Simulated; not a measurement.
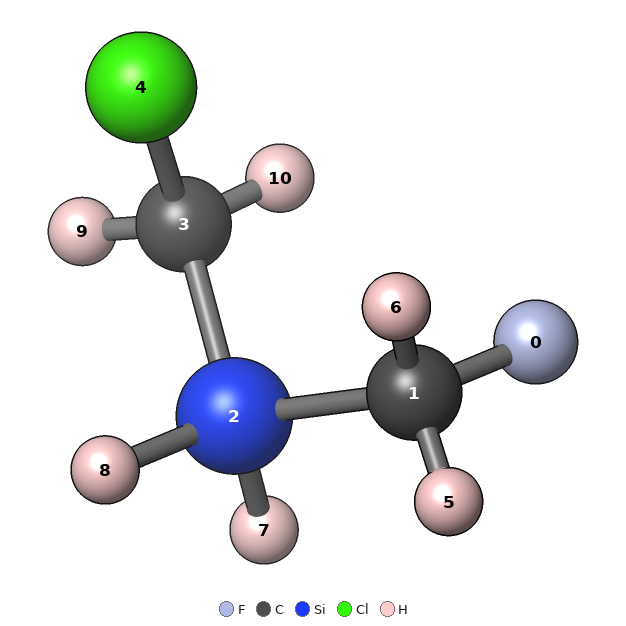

The picture shows the input geometry. Atoms are numbered from 0, in the order of the input.

The calculation was set up as follows.

```yaml
crystal:
  periodic: [false, false, false]
  atoms:
    - {symbol: F, position_ang: [-2.149851, 0.435300, 0.215513]}
    - {symbol: C, position_ang: [-1.074401, 1.038651, -0.434067]}
    - {symbol: Si, position_ang: [0.277910, -0.248501, -0.731407]}
    - {symbol: C, position_ang: [0.842997, -0.941997, 0.924022]}
    - {symbol: Cl, position_ang: [1.546838, 0.370763, 1.911108]}
    - {symbol: H, position_ang: [-1.438683, 1.469815, -1.372137]}
    - {symbol: H, position_ang: [-0.709996, 1.855807, 0.196310]}
    - {symbol: H, position_ang: [-0.261609, -1.360458, -1.559582]}
    - {symbol: H, position_ang: [1.421718, 0.397811, -1.425114]}
    - {symbol: H, position_ang: [1.604524, -1.713863, 0.811759]}
    - {symbol: H, position_ang: [0.006055, -1.360329, 1.484197]}
basis:
  gaussian: {orbitals: "6-31G*"}
hamiltonian: {xc: {name: PBE}}
correlation: {method: rpa}
md: {timestep: 0.5 fs, n_steps: 20, ensemble: nve, temperature: 700, initial_velocities: maxwell_boltzmann, seed: 791}
```

It was started with:

```sh
dft run in.yaml --threads 4 --pin off --events-out ev --progress --plain --max-ram 10444MiB
```

Result:

```
Error: forces are implemented only for Hartree–Fock and Kohn–Sham states of molecules, for MP2, coupled cluster and FCI on these and for active spaces without a correction or with SC-NEVPT2: ask for no forces
```

The program refused the input.

Cost: the run behind this (11 atoms in its input) lasted 0.05 s of wall time on 4 threads of Arm Neoverse V1. The host was shared, and the program was a development build.
